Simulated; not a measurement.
**Run report: GaBiH2, single-point calculation**

- system: GaBiH2 (slab, 8 atoms in the cell)
- method: DFT, PBE, dispersion d3bj, plane waves, PAW, no spin polarisation

Some settings of this run were made unusual or wrong on purpose.

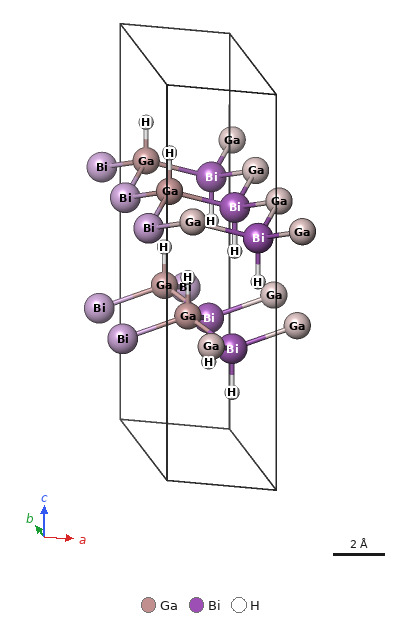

Fig. 1: The input geometry (ball-and-stick view of the 1 × 2 repeat of the cell, with the vacuum cut short, seen slightly off an axis; neighbours outside the cell are drawn fainter).

Input:
```yaml
crystal:
  lattice:
    - [4.5372803709, 0.0, 0.0]
    - [-2.2686401855, 3.9294000653, 0.0]
    - [0.0, 0.0, 25.8582414337]
  atoms:
    - { symbol: Ga, position: [0.3333333333, 0.6666666667, 0.2738014356] }
    - { symbol: Bi, position: [0.6666666667, 0.3333333333, 0.2433124469] }
    - { symbol: H, position: [0.3333333333, 0.6666666667, 0.3345254627] }
    - { symbol: H, position: [0.6666666667, 0.3333333333, 0.1740257554] }
    - { symbol: Ga, position: [1.1666666667, 0.6666666667, 0.4683021771] }
    - { symbol: Bi, position: [0.8333333333, 1.0, 0.4368729771] }
    - { symbol: H, position: [1.1666666667, 0.6666666667, 0.5291043421] }
    - { symbol: H, position: [0.8333333333, 1.0, 0.3677904067] }
basis:
  ecutwfc: 420
kpoints:
  mp_grid: { grid: [6, 6, 1] }
hamiltonian:
  xc: pbe
  dispersion: d3bj
scf:
  occupations: { method: fixed }
  max_iter: 100
output:
  forces: true
  eigenvalues: true
efield:
  axis: 3
  dipole_correction: true
  ramp_width: 0.04
```

Run on 1 thread of Arm Neoverse N1, 98 GiB of memory available, shared host.

Run as:
```bash
dft run input.yaml --threads 1 --pin off --max-ram 3072MiB --backend cpu --events-out ev --progress --plain --runs-dir out
```

What the program printed:
```
Engine: dft, aarch64-unknown-linux-gnu
Pseudopotentials: kind: paw
Pseudopotential: Ga, paw, valence charge 13, recommended cutoff 420 eV (normal), Ga.paw
Pseudopotential: Bi, paw, valence charge 15, recommended cutoff 420 eV (normal), Bi.paw
Pseudopotential: H, paw, valence charge 1, recommended cutoff 420 eV (normal), H.paw
Functional definition: PBE
  parameter kappa = 0.804
  parameter beta = 0.06672455060314922
  exchange = pbe_x(kappa = kappa, mu = beta*pi^2/3)
  correlation = pbe_c(beta = beta)
Crystal: 8 atoms, lattice volume = 461.021 Å³
Basis set: ecut = 420 eV, 9045 PW (Γ), exchange–correlation on 64×64×360 points (8 copies of the dense FFT grid, shifted against one another)
Bands: 38, of which v1, the nominal top of the filled ones, is band 30 counted from 1 (29 counted from 0)
Symmetry: 1 space group operations
Space group: P1 (ITA 1), of the structure as read, at distance tolerance 7.7e-5 Å
k-points: 20 of 36 (time reversal used)
Non-local potential: Ga, projectors of the file, l = 0: 2, l = 1: 2, l = 2: 3, l = 3: 1
Non-local potential: Bi, projectors of the file, l = 0: 2, l = 1: 2, l = 2: 2, l = 3: 2
Non-local potential: H, projectors of the file, l = 0: 2, l = 1: 1
PAW form: soft (Blöchl's): semilocal exchange-correlation on the pseudo side does not see the compensation charge
PAW one-centre angular grid: Ga, 590 points (default); XC on 64 Gauss nodes
PAW one-centre angular grid: Bi, 590 points (default); XC on 64 Gauss nodes
PAW one-centre angular grid: H, 110 points (default); XC on 64 Gauss nodes
Initial density: superposition of atomic densities (neutral atoms: chi_scale 0, normalization atom), corrected by the library's trained network
Initial wavefunctions: pseudopotential atomic-orbital guess
Functional: x = pbe(κ = 0.804, μ = 0.2195149727645171), c = pbe(β = 0.06672455060314922)
SCF iter   1: F=—  HF=-32421.524984 eV  |F-HF|=—  |Δ(HF+E_count)|=         —  Δρ=1.53e-3  dr2=2.86e-2  ethr=1.77e-3  p=-0.071 e·Å  D=-2.80e-2 V/Å  ΔV_dip=0.72 eV  dr2_dipole=9.83e-5  V_vac-E_F(+/−)=5.63/4.91 eV  ⟨swp⟩=5.0  Hψ=2652  notcnv=0  defer=117
efield: sawtooth ramp at fractional position 0.8316 (placed from the atoms, in the widest stretch of the axis that holds none; the zero of the levels goes with the place), width 0.0400; the density the first Hamiltonian is built on has a dipole p = -0.071 e·Å; the dipole correction subtracts the counter field D = -2.80e-2 V/Å, which shifts the + side's vacuum level by +0.72 eV against the − side's; the planar-averaged density in the ramp window peaks in size at 1.6e-5 e/Å³
preconditioner: auto → Resta (q_TF=auto, 1.942 Å⁻¹)  ε∞=1.7  [insulator: Δε(μ)=0.098 eV  Ē_g=13.433 eV  n_scr=68 (ndim 8)  ℏωp=10.9 eV  f_vac=0.617  ε∞_Penn≈1.7  vacuum switching on, ρ_ref=1.3e-2 e/Å³]
SCF iter   2: F=—  HF=-32421.525577 eV  |F-HF|=—  |Δ(HF+E_count)|=   5.93e-4  Δρ=7.82e-4  dr2=8.69e-3  ethr=4.77e-5  p=-0.063 e·Å  D=-2.47e-2 V/Å  ΔV_dip=0.64 eV  dr2_dipole=3.89e-5  V_vac-E_F(+/−)=5.32/4.68 eV  ⟨swp⟩=3.0  Hψ=1500  notcnv=0  defer=120
density mixer auto → msr1: gapped (density of states about μ 0.15 of a free-electron gas's, 68 screened modes)
SCF iter   3: F=—  HF=-32421.525622 eV  |F-HF|=—  |Δ(HF+E_count)|=   4.45e-5  Δρ=3.83e-4  dr2=1.60e-3  ethr=1.45e-5  p=-0.066 e·Å  D=-2.59e-2 V/Å  ΔV_dip=0.67 eV  dr2_dipole=6.41e-5  V_vac-E_F(+/−)=5.35/4.68 eV  ⟨swp⟩=3.2  Hψ=905  notcnv=0  defer=120
SCF iter   4: F=—  HF=-32421.526495 eV  |F-HF|=—  |Δ(HF+E_count)|=   8.73e-4  Δρ=1.95e-4  dr2=9.20e-4  ethr=2.66e-6  p=-0.060 e·Å  D=-2.36e-2 V/Å  ΔV_dip=0.61 eV  dr2_dipole=2.36e-4  V_vac-E_F(+/−)=5.29/4.68 eV  ⟨swp⟩=2.3  Hψ=877  notcnv=0  defer=120
SCF iter   5: F=—  HF=-32421.526641 eV  |F-HF|=—  |Δ(HF+E_count)|=   1.46e-4  Δρ=1.09e-4  dr2=2.19e-4  ethr=1.53e-6  p=-0.066 e·Å  D=-2.59e-2 V/Å  ΔV_dip=0.67 eV  dr2_dipole=7.34e-5  V_vac-E_F(+/−)=5.27/4.60 eV  ⟨swp⟩=2.2  Hψ=851  notcnv=0  defer=120
SCF iter   6: F=—  HF=-32421.526694 eV  |F-HF|=—  |Δ(HF+E_count)|=   5.31e-5  Δρ=4.60e-5  dr2=2.02e-5  ethr=3.64e-7  p=-0.064 e·Å  D=-2.51e-2 V/Å  ΔV_dip=0.65 eV  dr2_dipole=2.88e-6  V_vac-E_F(+/−)=5.26/4.61 eV  ⟨swp⟩=2.0  Hψ=807  notcnv=0  defer=120
SCF iter   7: F=—  HF=-32421.526806 eV  |F-HF|=—  |Δ(HF+E_count)|=   1.11e-4  Δρ=1.54e-5  dr2=2.27e-6  ethr=3.36e-8  p=-0.064 e·Å  D=-2.50e-2 V/Å  ΔV_dip=0.65 eV  dr2_dipole=4.13e-7  V_vac-E_F(+/−)=5.25/4.61 eV  ⟨swp⟩=2.0  Hψ=926  notcnv=0  defer=111
SCF iter   8: F=—  HF=-32421.526808 eV  |F-HF|=—  |Δ(HF+E_count)|=   2.52e-6  Δρ=4.26e-6  dr2=1.16e-7  ethr=3.79e-9  p=-0.064 e·Å  D=-2.50e-2 V/Å  ΔV_dip=0.65 eV  dr2_dipole=1.37e-8  V_vac-E_F(+/−)=5.25/4.61 eV  ⟨swp⟩=2.0  Hψ=1084  notcnv=0  defer=113
SCF iter   9: F=-32421.526809 eV  HF=-32421.526809 eV  |F-HF|=5.27e-8  |Δ(HF+E_count)|=   2.52e-7  Δρ=1.26e-6  dr2=7.25e-9  ethr=1.67e-10  p=-0.064 e·Å  D=-2.50e-2 V/Å  ΔV_dip=0.65 eV  dr2_dipole=4.15e-13  V_vac-E_F(+/−)=5.25/4.61 eV  ⟨swp⟩=15.7  Hψ=4710  notcnv=0
SCF 1 converged in 9 iterations: F = -32421.526809 eV  dr2 = 7.25e-9
  greatest PAW one-centre occupation: 0.994 electrons in one spin orbital (limit 2), on the Ga atom at site 4 (counted from 0), in its partial waves of l = 2
```

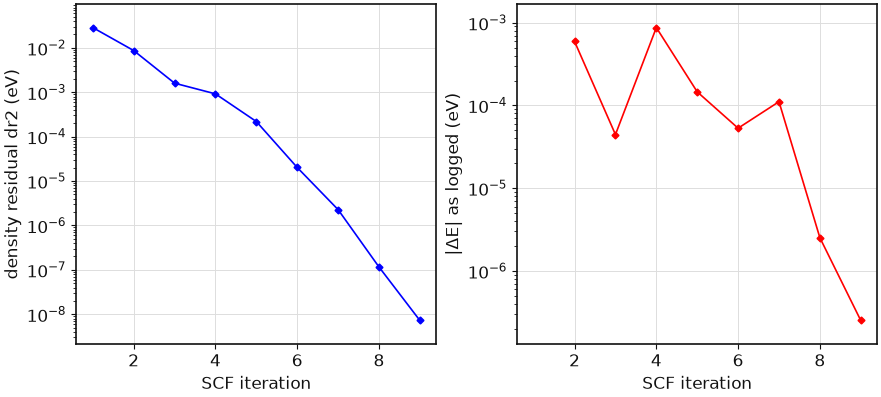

Fig. 2: Convergence of the self-consistent field: density residual dr2 and size of the energy change against the SCF iteration. The residual falls at every step.

```
SCF converged after 9 iterations
Free energy (F): -32421.526809 eV
Harris-Foulkes:  -32421.526809 eV  (|F-HF|=5.27e-8)
Internal energy: -32421.526809 eV  (E = F + TS)
E sigma→0 (E₀):  -32421.526809 eV
Fermi energy:    -1.388642 eV
Dipole field:    D = -0.024992 V/Å  (p = -0.063674 e·Å, saw-weighted, corrected)
Work function:   Φ+ = 5.2528 eV   Φ− = 4.6066 eV
Levels:          The Fermi level and band energies are counted from a zero that moves with the ramp; work functions are not
--- Per-component energies (eV) ---
  E_band       = -911.319025
  E_kinetic    = 887.864643
  E_local      = -41915.519472  (includes V_loc(G=0)·N_el)
  E_nonlocal   = 1970.656872
  E_hartree    = 19992.802794
  E_xc         = -471.809008
  E_vxc        = -444.661760  (∫ρ·V_xc dr)
  E_paw        = -25306.021268  (= ΣΔE_a)
  E_vpaw       = -1395.368971  (= ΣTr[D̂ρ^β])
  E_aug_tail   = -0.005684  (compensation charges beyond the density's cutoff)
  E_efield     = 0.000796  (sawtooth field / dipole correction)
  E_vefield    = 0.106071  (∫n·V_field dr)
  E_ewald      = 12421.437842
  E_disp       = -0.934323  (pairwise vdW)
  E_smearing   = -0.000000  (= −TS)
  E_closure    = 0.000000  (closes the sum)
  Σ components = -32421.526809   (vs F -32421.526809, Δ=0.00e0)
--- Forces (eV/Å), atoms counted from 1 ---
  atom   1  Ga    -0.04117052    -0.02476819     0.00758532
  atom   2  Bi     0.01020159     0.00154469    -0.00320957
  atom   3  H     -0.07453426    -0.04936209    -0.00227155
  atom   4  H     -0.00861984    -0.00650071    -0.00139813
  atom   5  Ga     0.00022104    -0.02909297    -0.00158004
  atom   6  Bi     0.05612394     0.06491978     0.00470759
  atom   7  H     -0.00194120     0.00422564    -0.00126898
  atom   8  H      0.05971687     0.03903501    -0.00257925
  max |Σ_I F_I| component: 1.46e-5 eV/Å
--- Band table (eV; the first three rows and the last of 20) ---
  k-point 0: bands = ["-23.8067", "-23.7245", "-23.7231", "-23.6918", "-23.6915", "-23.6211", "-23.5398", "-23.5357", "-23.5064", "-23.5058", "-15.9674", "-15.9667", "-15.9644", "-15.8526", "-15.8525", "-15.7889", "-15.7888", "-15.7788", "-15.6733", "-15.6707", "-12.9000", "-12.6861", "-7.3634", "-6.6182", "-4.2388", "-3.3782", "-1.6092", "-1.6072", "-1.4269", "-1.3886", "-1.3259", "-0.8581", "1.7464", "2.2008", "2.4066", "2.5990", "2.6266", "2.6885"]
  k-point 1: bands = ["-23.8054", "-23.7254", "-23.7228", "-23.6918", "-23.6898", "-23.6197", "-23.5394", "-23.5366", "-23.5061", "-23.5044", "-15.9820", "-15.9634", "-15.9518", "-15.8559", "-15.8536", "-15.8023", "-15.7851", "-15.7680", "-15.6750", "-15.6733", "-12.7316", "-12.5220", "-7.3578", "-6.7591", "-4.3880", "-3.9666", "-2.9706", "-2.7822", "-2.0042", "-1.7867", "0.1835", "0.4626", "1.6275", "2.2743", "2.5549", "2.7053", "3.1873", "3.3334"]
  k-point 2: bands = ["-23.8026", "-23.7276", "-23.7220", "-23.6923", "-23.6857", "-23.6172", "-23.5398", "-23.5374", "-23.5065", "-23.5003", "-15.9964", "-15.9552", "-15.9424", "-15.8622", "-15.8559", "-15.8173", "-15.7773", "-15.7581", "-15.6807", "-15.6762", "-12.3301", "-12.1344", "-7.5818", "-7.2694", "-4.9108", "-4.7017", "-3.5331", "-3.4297", "-2.5893", "-2.3642", "0.1153", "0.4910", "1.7397", "2.3423", "2.8013", "3.5406", "4.1087", "4.2679"]
  k-point 19: bands = ["-23.8013", "-23.7287", "-23.7216", "-23.6928", "-23.6834", "-23.6157", "-23.5427", "-23.5352", "-23.5073", "-23.4979", "-16.0026", "-15.9509", "-15.9390", "-15.8649", "-15.8573", "-15.8236", "-15.7731", "-15.7548", "-15.6844", "-15.6766", "-12.0791", "-11.8981", "-7.9149", "-7.6231", "-5.0238", "-4.8754", "-3.6208", "-3.5968", "-2.8341", "-2.5979", "-0.0450", "0.4688", "1.6139", "2.0983", "2.7295", "3.4591", "4.2034", "4.9247"]
```

What the run reported:

```json
{"quantity": "outcome", "value": "converged"}
{"quantity": "electrons treated", "value": "60"}
{"quantity": "free energy", "value": "−32421.5268 eV"}
{"quantity": "Fermi energy", "value": "−1.389 eV"}
{"quantity": "gap on the k-point mesh", "value": "0.06 eV"}
{"quantity": "largest force (length of the vector)", "value": "0.089 eV/Å"}
{"quantity": "wall time", "value": "67 s"}
{"quantity": "peak memory", "value": "0.66 GiB"}
```

Notes:

The input was spoiled on purpose: fixed occupations whatever the gap (`scf.occupations`). The run converged; whether the setting changed the result can't be told without a sound run beside it.
